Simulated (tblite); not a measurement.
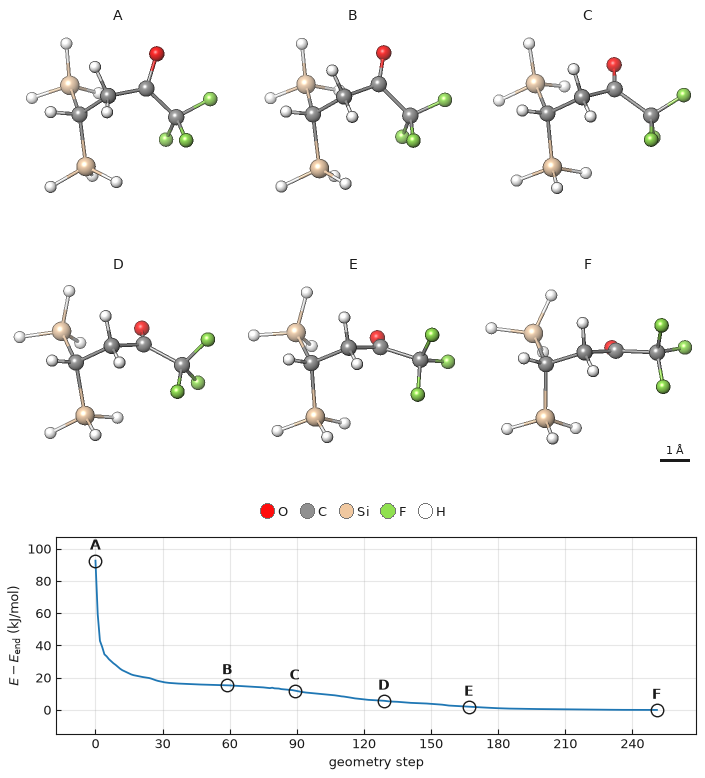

Frames of a relaxation of C$_{4}$H$_{9}$F$_{3}$OSi$_{2}$, marked on the history of the run. The picture is a ball-and-stick view, seen from a free direction.

Computed with GFN2-xTB geometry optimisation, gas phase in tblite 0.8.0. 

What happens along the run?

Answer. After 251 geometry steps the energy has fallen by 92.6 kJ/mol. The atom that moves furthest after the best rigid fit is the O atom (2.43 Å). By element the largest moves are O 2.43 Å, F 2.27 Å, H 1.28 Å, C 0.87 Å, Si 0.39 Å. Among the contacts that change: C–C 1.487 → 1.557 Å, C–Si 1.843 → 1.909 Å, C–O 1.261 → 1.198 Å, C–F 1.387 → 1.329 Å. Bond angles that change, for instance: C–C–C 128.1° → 113.5°, O–C–C 117.9° → 126.4°, C–C–C 118.2° → 112.0°. Among other motions, groups turn about C–C by about 125°, C–C by about 95°, C–Si by about 50°. From step 0 to 59: the O atom moves most (0.63 Å), energy −77.3 kJ/mol. From step 59 to 89: H atoms move most (0.85 Å), energy −3.29 kJ/mol. From step 89 to 129: an H atom moves most (0.67 Å), energy −6.32 kJ/mol. From step 129 to 167: an F atom moves most (0.88 Å), energy −3.73 kJ/mol. From step 167 to 251: an F atom moves most (0.51 Å), energy −1.96 kJ/mol.

| step | E − E(0), kJ/mol |
| --- | --- |
| 0 | 0.00 |
| 1 | -33.22 |
| 2 | -49.75 |
| 3 | -53.55 |
| 4 | -58.13 |
| 5 | -59.40 |
| 6 | -61.13 |
| 7 | -62.36 |
| 8 | -63.65 |
| 9 | -64.68 |
| 10 | -65.87 |
| 23 | -72.58 |
| 35 | -76.09 |
| 48 | -76.91 |
| 61 | -77.50 |
| 73 | -78.50 |
| 86 | -80.12 |
| 99 | -82.52 |
| 111 | -84.33 |
| 124 | -86.53 |
| 137 | -87.83 |
| 150 | -88.85 |
| 162 | -90.27 |
| 175 | -91.20 |
| 188 | -91.86 |
| 200 | -92.11 |
| 213 | -92.20 |
| 226 | -92.40 |
| 238 | -92.59 |
| 251 | -92.64 |

Timing: the GFN2-xTB geometry optimisation behind this (19 atoms in its input) needed 3.5 s of wall time on one thread of Intel Xeon at 2.7 GHz, with a peak memory of 0.18 GiB. The host was shared with other jobs.
